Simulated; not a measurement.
# SiC3: what a guessed cell relaxes into, part 3 of 4

Where does this trial cell of SiC3 go when cell and atoms are let free?

DFT PBE, scalar-relativistic, plane waves, PAW. The steps go on from the part before.

### Step 6. Spin check on a coarse mesh

Input file input.yaml:

```yaml
crystal:
  lattice:
    - [1.6822993264, -3.2052558156, 0.0]
    - [1.6822993264, 3.2052558156, 0.0]
    - [0.0, 0.0, 3.6312958607]
  atoms:
    - { symbol: Si, position: [0.5, 0.5, 0.0] }
    - { symbol: C, position: [0.0, 0.0, 0.0], spin: 1.0 }
    - { symbol: C, position: [0.0, 0.5, 0.5], spin: 1.0 }
    - { symbol: C, position: [0.5, 0.0, 0.5], spin: 1.0 }
basis:
  ecutwfc: 420
kpoints:
  mp_grid: { grid: [6, 6, 6] }
hamiltonian:
  xc: pbe
scf:
  occupations: { method: gaussian, width: 0.1 }
  lower_state_search: "off"
output:
  forces: true
  stress: true
  eigenvalues: true
  populations: true
magnetization:
  spin_polarized: true
```

Run with:

```bash
dft run input.yaml --threads 1 --pin off --max-ram 2560MiB --backend cpu --events-out ev --progress --plain --runs-dir out
```

The log of the run, shortened:

```text
[...]
SCF converged after 18 iterations
Magnetization: 0.0000 μB (8.0000 up, 8.0000 down)
Absolute magnetization: 0.0000 μB (∫|ρ↑−ρ↓|, with the PAW one-centre terms)
Spin contamination: 0.0000 ħ² per cell (⟨S²⟩ above its minimum at these occupations)
[...]
--- Band table (eV; the first three rows and the last of 104) ---
  k-point 0 ↑: bands = ["-7.8643", "-1.7076", "2.1282", "2.6367", "2.9124", "4.3833", "6.6101", "9.7764", "9.9850", "10.5207", "12.5151", "12.7774", "12.8785", "15.8432"]
[...]
--- Löwdin populations: 4 sites ---
  site symbol       q [e]    m [muB]
     0     Si      2.8410     0.0000
     1      C      4.5478    -0.0000
     2      C      4.2180    -0.0000
     3      C      4.2180    -0.0000
  spilling = 0.010956 (of n_electrons = 16.000000)
```

Wall time 2.4 s (1 thread of AMD EPYC 9B45 (Zen 5), shared host); peak memory 0.37 GiB.

Site by site:

```csv
atom,Löwdin electrons
Si1,2.84
C2,4.55
C3,4.22
C4,4.22
```

The Löwdin counts miss 0.18 of the 16 electrons, which the atomic orbitals do not span, so they are no charges.

The same cell is solved with trial moments on C. The largest site moment that stays is 0.00 μB and the cell's total 0.00 μB. The workflow keeps spin only above 0.25 μB on a site, so the next run goes without spin.

### Step 7. Full relaxation

The end of the coarse run is made exact in the group found at a tolerance of 0.06 Å and reduced to its primitive cell.

Input file input.yaml:

```yaml
crystal:
  lattice:
    - [1.6822993264, -3.2052558156, 0.0]
    - [1.6822993264, 3.2052558156, 0.0]
    - [0.0, 0.0, 3.6312958607]
  atoms:
    - { symbol: Si, position: [0.5, 0.5, 0.0] }
    - { symbol: C, position: [0.0, 0.0, 0.0] }
    - { symbol: C, position: [0.0, 0.5, 0.5] }
    - { symbol: C, position: [0.5, 0.0, 0.5] }
basis:
  ecutwfc: 420
kpoints:
  mp_grid: { grid: [16, 16, 12] }
hamiltonian:
  xc: pbe
scf:
  occupations: { method: gaussian, width: 0.1 }
output:
  forces: true
  stress: true
  eigenvalues: true
relax:
  adjacent_minimum: "off"
  f_tol: 0.01
  max_steps: 80
  cell: { stress_tol: 0.05 }
```

Run with:

```bash
dft run input.yaml --threads 1 --pin off --max-ram 2560MiB --backend cpu --events-out ev --progress --plain --runs-dir out
```

The log of the run:

```text
Warning: RAYON_NUM_THREADS=1 ignored (pool sized by the plan → 1); use --threads N
Engine: dft, x86_64-unknown-linux-gnu
Pseudopotentials: kind: paw
Pseudopotential: Si, paw, valence charge 4, recommended cutoff 420 eV (normal), Si.paw
Pseudopotential: C, paw, valence charge 4, recommended cutoff 420 eV (normal), C.paw
Functional definition: PBE
  parameter kappa = 0.804
  parameter beta = 0.06672455060314922
  exchange = pbe_x(kappa = kappa, mu = beta*pi^2/3)
  correlation = pbe_c(beta = beta)
Crystal: 4 atoms, lattice volume = 39.161 Å³
Basis set: ecut = 420 eV, 771 PW (Γ), exchange–correlation on 50×50×50 points (8 copies of the dense FFT grid, shifted against one another)
Bands: 12, of which v1, the nominal top of the filled ones, is band 8 counted from 1 (7 counted from 0)
Symmetry: 8 space group operations
Space group: Cmmm (ITA 65), of the structure as read, at distance tolerance 3.4e-5 Å
k-points: 511 of 3072
Non-local potential: Si, projectors of the file, l = 0: 2, l = 1: 2, l = 2: 2
Non-local potential: C, projectors of the file, l = 0: 2, l = 1: 2, l = 2: 1
PAW form: soft (Blöchl's): semilocal exchange-correlation on the pseudo side does not see the compensation charge
PAW one-centre angular grid: Si, 110 points (default); XC on 64 Gauss nodes
PAW one-centre angular grid: C, 110 points (default); XC on 64 Gauss nodes
Initial density: superposition of atomic densities (neutral atoms: chi_scale 0, normalization atom), corrected by the library's trained network
Initial wavefunctions: pseudopotential atomic-orbital guess
Functional: x = pbe(κ = 0.804, μ = 0.2195149727645171), c = pbe(β = 0.06672455060314922)
SCF iter   1: F=—  HF=-1377.539267 eV  |F-HF|=—  |Δ(HF+E_count)|=         —  Δρ=7.80e-3  dr2=1.63e-2  ethr=1.77e-3  ⟨swp⟩=5.7  Hψ=40277  notcnv=0
preconditioner: auto → none  [metal: Δε(μ)=0.005 eV  Ē_g=9.385 eV  σ=0.100 eV  W_gap=0.03  n_scr=8 (ndim 8)  ℏωp=23.7 eV  f_vac=0.000  D(μ)=1.81/eV (n_scr^D=20)  sad-step TF]
SCF iter   2: F=—  HF=-1377.538412 eV  |F-HF|=—  |Δ(HF+E_count)|=   8.55e-4  Δρ=4.49e-3  dr2=5.22e-3  ethr=1.02e-4  ⟨swp⟩=1.0  Hψ=10220  notcnv=0
SCF iter   3: F=—  HF=-1377.538445 eV  |F-HF|=—  |Δ(HF+E_count)|=   3.36e-5  Δρ=6.78e-4  dr2=2.40e-4  ethr=3.26e-5  ⟨swp⟩=2.0  Hψ=9979  notcnv=0
SCF iter   4: F=—  HF=-1377.538420 eV  |F-HF|=—  |Δ(HF+E_count)|=   2.49e-5  Δρ=1.68e-4  dr2=1.04e-5  ethr=1.50e-6  ⟨swp⟩=2.4  Hψ=8666  notcnv=0
SCF iter   5: F=—  HF=-1377.538419 eV  |F-HF|=—  |Δ(HF+E_count)|=   1.89e-6  Δρ=3.98e-5  dr2=1.12e-6  ethr=6.51e-8  ⟨swp⟩=2.6  Hψ=9772  notcnv=0
SCF iter   6: F=-1377.538418 eV  HF=-1377.538418 eV  |F-HF|=7.50e-8  |Δ(HF+E_count)|=   2.40e-7  Δρ=1.26e-5  dr2=9.29e-8  ethr=6.25e-10  ⟨swp⟩=3.5  Hψ=25026  notcnv=0
SCF 1 converged in 6 iterations: F = -1377.538418 eV  dr2 = 9.29e-8
relax step   1: F+E_penalty+E_count = -1377.53841823 eV  Δ(F+E_penalty+E_count) = +0.000e0 eV  max|allowed force component| = 1.578e-30 eV/Å  Δτ_max = 0.0000 Å  P = -2.321 GPa  Ω = 39.161 Å³  (6 SCF iters, dr2 threshold 1.00e-7 eV, accepted)
[... from here on, the SCF cycles and remarks between the steps are left out, and one step in 2 is shown ...]
relax step   2: F+E_penalty+E_count = -1377.55001931 eV  Δ(F+E_penalty+E_count) = -1.160e-2 eV  max|allowed force component| = 3.168e-30 eV/Å  Δτ_max = 0.0000 Å  P = -1.279 GPa  Ω = 39.188 Å³  energy of the carried Pulay correction = -1.855e-4 eV  (6 SCF iters, dr2 threshold 4.00e-7 eV, accepted)
relax step   4: F+E_penalty+E_count = -1377.56017991 eV  Δ(F+E_penalty+E_count) = -1.327e-3 eV  max|allowed force component| = 1.183e-30 eV/Å  Δτ_max = 0.0000 Å  P = +0.025 GPa  Ω = 39.728 Å³  energy of the carried Pulay correction = -1.663e-3 eV  (6 SCF iters, dr2 threshold 4.00e-7 eV, accepted)
relax step   6: F+E_penalty+E_count = -1377.56175643 eV  Δ(F+E_penalty+E_count) = -1.299e-3 eV  max|allowed force component| = 7.889e-31 eV/Å  Δτ_max = 0.0000 Å  P = -0.075 GPa  Ω = 40.132 Å³  energy of the carried Pulay correction = -2.549e-3 eV  (6 SCF iters, dr2 threshold 4.00e-7 eV, accepted)
relax step   8: F+E_penalty+E_count = -1377.59987892 eV  Δ(F+E_penalty+E_count) = -2.404e-2 eV  max|allowed force component| = 2.243e-30 eV/Å  Δτ_max = 0.0000 Å  P = +3.413 GPa  Ω = 42.463 Å³  energy of the carried Pulay correction = -7.876e-3 eV  (6 SCF iters, dr2 threshold 4.00e-7 eV, accepted)
relax step  10: F+E_penalty+E_count = -1378.06460676 eV  Δ(F+E_penalty+E_count) = -3.263e-1 eV  max|allowed force component| = 1.578e-30 eV/Å  Δτ_max = 0.0000 Å  P = +0.632 GPa  Ω = 46.681 Å³  energy of the carried Pulay correction = -1.652e-2 eV  (6 SCF iters, dr2 threshold 4.00e-7 eV, accepted)
relax step  12: F+E_penalty+E_count = -1378.40989427 eV  Δ(F+E_penalty+E_count) = -1.372e-1 eV  max|allowed force component| = 5.947e-31 eV/Å  Δτ_max = 0.0000 Å  P = +0.789 GPa  Ω = 51.900 Å³  energy of the carried Pulay correction = -2.599e-2 eV  (7 SCF iters, dr2 threshold 4.00e-7 eV, accepted)
relax step  14: F+E_penalty+E_count = -1378.44991097 eV  Δ(F+E_penalty+E_count) = -2.608e-3 eV  max|allowed force component| = 8.875e-31 eV/Å  Δτ_max = 0.0000 Å  P = -0.032 GPa  Ω = 53.825 Å³  energy of the carried Pulay correction = -2.901e-2 eV  (6 SCF iters, dr2 threshold 4.00e-7 eV, accepted)
relax step  16: F+E_penalty+E_count = -1378.85876553 eV  Δ(F+E_penalty+E_count) = -4.087e-1 eV  max|allowed force component| = 1.183e-30 eV/Å  Δτ_max = 0.0000 Å  P = +5.457 GPa  Ω = 53.770 Å³  stress off target by 1.02e1 GPa  SCF on the basis re-selected at this cell (its energy is not comparable with the rows above)  (7 SCF iters)
relax step  18: F+E_penalty+E_count = -1379.10051918 eV  Δ(F+E_penalty+E_count) = -1.000e-1 eV  max|allowed force component| = 2.365e-30 eV/Å  Δτ_max = 0.0000 Å  P = +2.898 GPa  Ω = 60.460 Å³  energy of the carried Pulay correction = -2.125e-2 eV  (6 SCF iters, dr2 threshold 4.00e-7 eV, accepted)
relax step  20: F+E_penalty+E_count = -1379.18378623 eV  Δ(F+E_penalty+E_count) = -2.351e-2 eV  max|allowed force component| = 1.085e-30 eV/Å  Δτ_max = 0.0000 Å  P = +0.866 GPa  Ω = 65.904 Å³  energy of the carried Pulay correction = -4.439e-2 eV  (6 SCF iters, dr2 threshold 4.00e-7 eV, accepted)
relax step  22: F+E_penalty+E_count = -1379.18512783 eV  Δ(F+E_penalty+E_count) = -1.178e-3 eV  max|allowed force component| = 1.164e-29 eV/Å  Δτ_max = 0.0000 Å  P = -0.016 GPa  Ω = 68.638 Å³  energy of the carried Pulay correction = -5.490e-2 eV  (6 SCF iters, dr2 threshold 1.31e-7 eV, accepted)
relax step  24: F+E_penalty+E_count = -1379.33663351 eV  Δ(F+E_penalty+E_count) = -2.979e-2 eV  max|allowed force component| = 1.183e-30 eV/Å  Δτ_max = 0.0000 Å  P = +1.028 GPa  Ω = 71.511 Å³  energy of the carried Pulay correction = -5.255e-3 eV  (6 SCF iters, dr2 threshold 4.00e-7 eV, accepted)
relax step  26: F+E_penalty+E_count = -1379.35749264 eV  Δ(F+E_penalty+E_count) = -4.131e-3 eV  max|allowed force component| = 4.536e-30 eV/Å  Δτ_max = 0.0000 Å  P = +0.235 GPa  Ω = 77.587 Å³  energy of the carried Pulay correction = -2.196e-2 eV  (5 SCF iters, dr2 threshold 4.00e-7 eV, accepted)
relax step  28: F+E_penalty+E_count = -1379.35427547 eV  Δ(F+E_penalty+E_count) = -1.993e-3 eV  max|allowed force component| = 7.644e-30 eV/Å  Δτ_max = 0.0000 Å  P = -0.004 GPa  Ω = 79.325 Å³  energy of the carried Pulay correction = -2.777e-2 eV  (5 SCF iters, dr2 threshold 4.02e-8 eV, accepted)
relax step  30: F+E_penalty+E_count = -1379.35660143 eV  Δ(F+E_penalty+E_count) = -1.630e-3 eV  max|allowed force component| = 1.356e-31 eV/Å  Δτ_max = 0.0000 Å  P = +0.028 GPa  Ω = 78.693 Å³  energy of the carried Pulay correction = -2.567e-2 eV  (5 SCF iters, dr2 threshold 7.24e-9 eV, accepted)
relax step  32: F+E_penalty+E_count = -1379.39910262 eV  Δ(F+E_penalty+E_count) = -4.228e-2 eV  max|allowed force component| = 3.059e-29 eV/Å  Δτ_max = 0.0000 Å  P = +0.292 GPa  Ω = 78.635 Å³  stress off target by 8.72e-1 GPa  SCF on the basis re-selected at this cell (its energy is not comparable with the rows above)  (7 SCF iters)
relax step  34: F+E_penalty+E_count = -1379.41352243 eV  Δ(F+E_penalty+E_count) = -5.490e-3 eV  max|allowed force component| = 1.183e-30 eV/Å  Δτ_max = 0.0000 Å  P = +0.070 GPa  Ω = 80.214 Å³  energy of the carried Pulay correction = -2.478e-3 eV  (5 SCF iters, dr2 threshold 4.00e-7 eV, accepted)
relax step  36: F+E_penalty+E_count = -1379.41893150 eV  Δ(F+E_penalty+E_count) = -2.295e-3 eV  max|allowed force component| = 4.006e-32 eV/Å  Δτ_max = 0.0000 Å  P = -0.066 GPa  Ω = 79.516 Å³  energy of the carried Pulay correction = -1.532e-3 eV  (7 SCF iters, dr2 threshold 2.05e-8 eV, accepted)
relax step  38: F+E_penalty+E_count = -1379.42235383 eV  Δ(F+E_penalty+E_count) = -1.705e-3 eV  max|allowed force component| = 1.430e-30 eV/Å  Δτ_max = 0.0000 Å  P = -0.013 GPa  Ω = 77.390 Å³  energy of the carried Pulay correction = +1.392e-3 eV  (7 SCF iters, dr2 threshold 2.47e-8 eV, accepted)
relax step  40: F+E_penalty+E_count = -1379.43423916 eV  Δ(F+E_penalty+E_count) = -1.206e-2 eV  max|allowed force component| = 1.943e-29 eV/Å  Δτ_max = 0.0000 Å  P = +0.170 GPa  Ω = 77.542 Å³  stress off target by 5.51e-1 GPa  SCF on the basis re-selected at this cell (its energy is not comparable with the rows above)  (6 SCF iters)
relax step  42: F+E_penalty+E_count = -1379.43977542 eV  Δ(F+E_penalty+E_count) = +3.429e-4 eV  max|allowed force component| = 7.889e-31 eV/Å  Δτ_max = 0.0000 Å  P = -0.036 GPa  Ω = 79.615 Å³  energy of the carried Pulay correction = -2.923e-3 eV  (5 SCF iters, dr2 threshold 3.16e-7 eV, accepted)
relax step  44: F+E_penalty+E_count = -1379.44034819 eV  Δ(F+E_penalty+E_count) = -7.787e-5 eV  max|allowed force component| = 1.578e-30 eV/Å  Δτ_max = 0.0000 Å  P = +0.018 GPa  Ω = 79.373 Å³  energy of the carried Pulay correction = -2.600e-3 eV  (6 SCF iters, dr2 threshold 1.29e-8 eV, accepted)
relax step  46: F+E_penalty+E_count = -1379.44669709 eV  Δ(F+E_penalty+E_count) = -6.358e-3 eV  max|allowed force component| = 1.183e-30 eV/Å  Δτ_max = 0.0000 Å  P = +0.102 GPa  Ω = 79.380 Å³  stress off target by 2.82e-1 GPa  SCF on the basis re-selected at this cell (its energy is not comparable with the rows above)  (6 SCF iters)
relax step  48: F+E_penalty+E_count = -1379.44606893 eV  Δ(F+E_penalty+E_count) = +1.369e-3 eV  max|allowed force component| = 7.663e-30 eV/Å  Δτ_max = 0.0000 Å  P = +0.013 GPa  Ω = 81.678 Å³  energy of the carried Pulay correction = -3.522e-3 eV  (6 SCF iters, dr2 threshold 9.08e-8 eV, accepted)
relax step  50: F+E_penalty+E_count = -1379.45088422 eV  Δ(F+E_penalty+E_count) = -5.231e-3 eV  max|allowed force component| = 9.614e-31 eV/Å  Δτ_max = 0.0000 Å  P = +0.026 GPa  Ω = 81.933 Å³  stress off target by 1.34e-1 GPa  SCF on the basis re-selected at this cell (its energy is not comparable with the rows above)  (6 SCF iters)
relax step  52: F+E_penalty+E_count = -1379.44914463 eV  Δ(F+E_penalty+E_count) = +7.013e-4 eV  max|allowed force component| = 1.578e-30 eV/Å  Δτ_max = 0.0000 Å  P = +0.003 GPa  Ω = 83.742 Å³  energy of the carried Pulay correction = -2.632e-3 eV  (6 SCF iters, dr2 threshold 6.83e-9 eV, accepted)
relax step  54: F+E_penalty+E_count = -1379.45150149 eV  Δ(F+E_penalty+E_count) = +7.053e-4 eV  max|allowed force component| = 3.698e-32 eV/Å  Δτ_max = 0.0000 Å  P = +0.001 GPa  Ω = 84.473 Å³  energy of the carried Pulay correction = -9.929e-4 eV  (6 SCF iters, dr2 threshold 1.15e-8 eV, accepted)
relax step  55: F+E_penalty+E_count = -1379.45260473 eV  Δ(F+E_penalty+E_count) = -1.103e-3 eV  max|allowed force component| = 0.000e0 eV/Å  Δτ_max = 0.0000 Å  P = +0.005 GPa  Ω = 84.473 Å³  stress off target by 4.40e-2 GPa  SCF on the basis re-selected at this cell (its energy is not comparable with the rows above)  (5 SCF iters)
[... 1 line left out ...]
SCF converged after 5 iterations
Free energy (F): -1379.452605 eV
Harris-Foulkes:  -1379.452605 eV  (|F-HF|=4.55e-13)
Internal energy: -1379.447103 eV  (E = F + TS)
E sigma→0 (E₀):  -1379.449854 eV
Entropy (-TS):   -0.005502 eV (-1.376 meV/atom)
Fermi energy:    0.486315 eV
--- Per-component energies (eV) ---
  E_band       = -88.551817
  E_kinetic    = 297.487393
  E_local      = -678.631367  (includes V_loc(G=0)·N_el)
  E_nonlocal   = 109.566299
  E_hartree    = 210.388082
  E_xc         = -192.643154
  E_vxc        = -215.875438  (∫ρ·V_xc dr)
  E_paw        = -810.272305  (= ΣΔE_a)
  E_vpaw       = -21.874881  (= ΣTr[D̂ρ^β])
  E_aug_tail   = 0.000030  (compensation charges beyond the density's cutoff)
  E_ewald      = -315.342082
  E_smearing   = -0.005502  (= −TS)
  E_closure    = -0.000000  (closes the sum)
  Σ components = -1379.452605   (vs F -1379.452605, Δ=0.00e0)
--- Forces (eV/Å), atoms counted from 1 ---
  atom   1  Si     0.00000000     0.00000000     0.00000000
  atom   2  C      0.00000000     0.00000000     0.00000000
  atom   3  C      0.00000000     0.00000000     0.00000000
  atom   4  C      0.00000000     0.00000000     0.00000000
  max |Σ_I F_I| component: 0.00e0 eV/Å
--- Stress (GPa, compression-positive) ---
       -0.016259       0.000000       0.000000
        0.000000      -0.012614       0.000000
        0.000000       0.000000       0.044016
  P = ⅓ Tr σ = 0.0050 GPa (0.050 kbar)
--- Band table (eV; the first three rows and the last of 511) ---
  k-point 0: bands = ["-14.0663", "-11.9512", "-6.8695", "-3.5023", "-3.2150", "-2.4939", "-2.0740", "-0.8154", "2.7661", "3.3239", "6.3618", "6.9862"]
  k-point 1: bands = ["-14.0662", "-11.9513", "-6.8697", "-3.4935", "-3.2150", "-2.4939", "-2.0887", "-0.8155", "2.7661", "3.3428", "6.3604", "6.9861"]
  k-point 2: bands = ["-14.0661", "-11.9518", "-6.8697", "-3.4685", "-3.2150", "-2.4938", "-2.1294", "-0.8159", "2.7661", "3.3949", "6.3558", "6.9860"]
  k-point 510: bands = ["-13.8634", "-11.5773", "-6.9071", "-3.8470", "-3.3552", "-3.3045", "-2.8768", "-1.7899", "2.5317", "4.9309", "6.1713", "7.1991"]
--- Relaxed structure (47 steps of the walk, 47 accepted, 8 SCFs on fresh bases) ---
  F+E_penalty+E_count = -1379.45260473 eV   max|allowed force component| = 0.000e0 eV/Å   (the final SCF, on the basis selected at the relaxed cell)
  cell:  # Å, volume = 84.4732 Å³
    - [1.5035378298157391, -3.57978963958986, 0.0]
    - [1.5035378298157391, 3.57978963958986, 0.0]
    - [0.0, 0.0, 7.847240739465749]
  atoms:
    - { symbol: Si, position: [0.5, 0.5, 0.0] }
    - { symbol: C, position: [1.0298412611101418e-35, -4.852662498939971e-35, 0.0] }
    - { symbol: C, position: [0.0, 0.5, 0.5] }
    - { symbol: C, position: [0.5, 0.0, 0.5] }
```

It took 7.4 min on 1 thread of AMD EPYC 9B45 (Zen 5), shared host; peak memory 0.9 GiB.

Step by step:

| step | E - E(step 1) (eV/cell) | largest force component (eV/Å) | pressure (GPa) | volume (Å³) |
| --- | --- | --- | --- | --- |
| 1 | 0.0000 | 0.0000 | -2.32 | 39.16 |
| 2 | -0.0116 | 0.0000 | -1.28 | 39.19 |
| 3 | -0.0204 | 0.0000 | -0.35 | 39.83 |
| 4 | -0.0218 | 0.0000 | 0.03 | 39.73 |
| 5 | -0.0220 | 0.0000 | -0.16 | 39.96 |
| 6 | -0.0233 | 0.0000 | -0.08 | 40.13 |
| 7 | -0.0374 | 0.0000 | 1.09 | 40.87 |
| 8 | -0.0615 | 0.0000 | 3.41 | 42.46 |
| 9 | -0.1999 | 0.0000 | 1.18 | 44.64 |
| 10 | -0.5262 | 0.0000 | 0.63 | 46.68 |
| 11 | -0.7342 | 0.0000 | 11.15 | 48.26 |
| 12 | -0.8715 | 0.0000 | 0.79 | 51.90 |
| 13 | -0.9089 | 0.0000 | 0.94 | 53.80 |
| 14 | -0.9115 | 0.0000 | -0.03 | 53.83 |
| 15 | -0.9116 | 0.0000 | 0.00 | 53.77 |
| 16 | -1.3203 | 0.0000 | 5.46 | 53.77 |
| 17 | -1.4621 | 0.0000 | 4.37 | 57.00 |
| 18 | -1.5621 | 0.0000 | 2.90 | 60.46 |
| 19 | -1.6219 | 0.0000 | 1.54 | 64.00 |
| 20 | -1.6454 | 0.0000 | 0.87 | 65.90 |
| 21 | -1.6455 | 0.0000 | -0.02 | 68.90 |
| 22 | -1.6467 | 0.0000 | -0.02 | 68.64 |
| 23 | -1.7684 | 0.0000 | 1.32 | 68.64 |
| 24 | -1.7982 | 0.0000 | 1.03 | 71.51 |
| 25 | -1.8149 | 0.0000 | 0.57 | 74.57 |
| 26 | -1.8191 | 0.0000 | 0.23 | 77.59 |
| 27 | -1.8139 | 0.0000 | -0.11 | 79.87 |
| 28 | -1.8159 | 0.0000 | 0.00 | 79.32 |
| 29 | -1.8166 | 0.0000 | 0.02 | 79.14 |
| 30 | -1.8182 | 0.0000 | 0.03 | 78.69 |
| 31 | -1.8184 | 0.0000 | 0.01 | 78.64 |
| 32 | -1.8607 | 0.0000 | 0.29 | 78.64 |
| 33 | -1.8696 | 0.0000 | 0.16 | 79.34 |
| 34 | -1.8751 | 0.0000 | 0.07 | 80.21 |
| 35 | -1.8782 | 0.0000 | -0.02 | 80.46 |
| 36 | -1.8805 | 0.0000 | -0.07 | 79.52 |
| 37 | -1.8822 | 0.0000 | -0.06 | 78.54 |
| 38 | -1.8839 | 0.0000 | -0.01 | 77.39 |
| 39 | -1.8838 | 0.0000 | 0.00 | 77.54 |
| 40 | -1.8958 | 0.0000 | 0.17 | 77.54 |
| 41 | -1.9017 | 0.0000 | 0.11 | 77.61 |
| 42 | -1.9014 | 0.0000 | -0.04 | 79.62 |
| 43 | -1.9019 | 0.0000 | 0.03 | 79.40 |
| 44 | -1.9019 | 0.0000 | 0.02 | 79.37 |
| 45 | -1.9019 | 0.0000 | 0.00 | 79.38 |
| 46 | -1.9083 | 0.0000 | 0.10 | 79.38 |
| 47 | -1.9090 | 0.0000 | 0.07 | 80.02 |
| 48 | -1.9077 | 0.0000 | 0.01 | 81.68 |
| 49 | -1.9072 | 0.0000 | 0.00 | 81.93 |
| 50 | -1.9125 | 0.0000 | 0.03 | 81.93 |
| 51 | -1.9114 | 0.0000 | 0.02 | 83.20 |
| 52 | -1.9107 | 0.0000 | 0.00 | 83.74 |
| 53 | -1.9138 | 0.0000 | 0.02 | 83.74 |
| 54 | -1.9131 | 0.0000 | 0.00 | 84.47 |
| 55 | -1.9142 | 0.0000 | 0.01 | 84.47 |

Step 1 is the start. Steps 16, 23, 32, 40, 46, 50, 53, 55 each repeat the geometry before them on a plane-wave basis chosen anew, so the energy can jump there without any move. The walk judges its steps with a correction for the finite basis (Pulay term) that this column leaves out, so accepted steps can climb here and lower ones be refused.

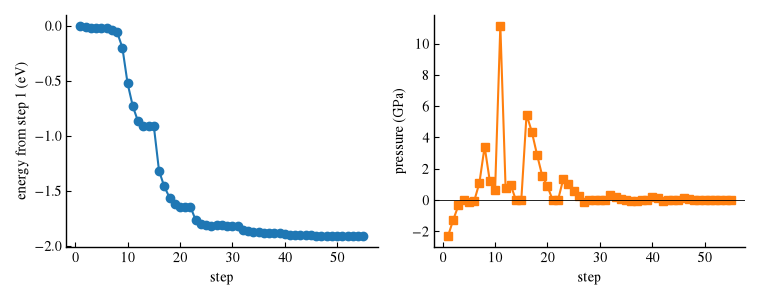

Energy and pressure along the relaxation.

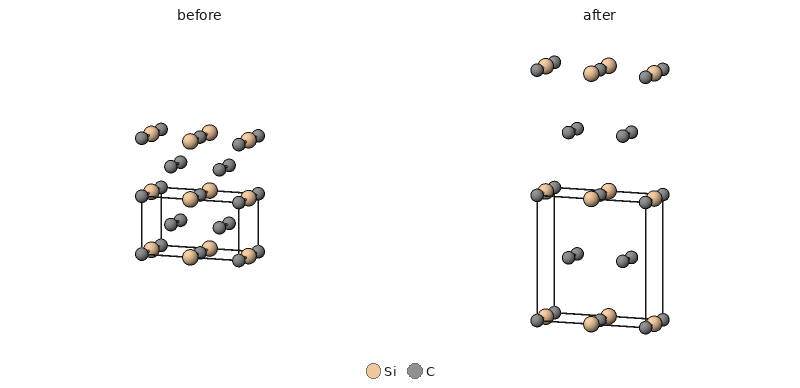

The structure before (left) and after (right) the relaxation, drawn at the same scale.

Lengths and angles in the start's conventional setting:

|  | before | after | change |
| --- | --- | --- | --- |
| a (Å) | 3.365 | 3.007 | -10.6 % |
| b (Å) | 6.411 | 7.160 | +11.7 % |
| c (Å) | 3.631 | 7.847 | +116.1 % |
| volume (Å³/atom) | 9.79 | 21.12 | +115.7 % |
| shortest distance (Å) | 1.682 | 1.504 | -10.6 % |
| space group (0.01 Å) | Cmmm | Cmmm | same |

The end holds layers, chains or molecules that no bond joins, and this functional has no dispersion term, so the space between them comes out too large.

The run keeps the 8 symmetry operations of the start, so it could not have lowered the symmetry.

(Part 3 of 4 ends here.)
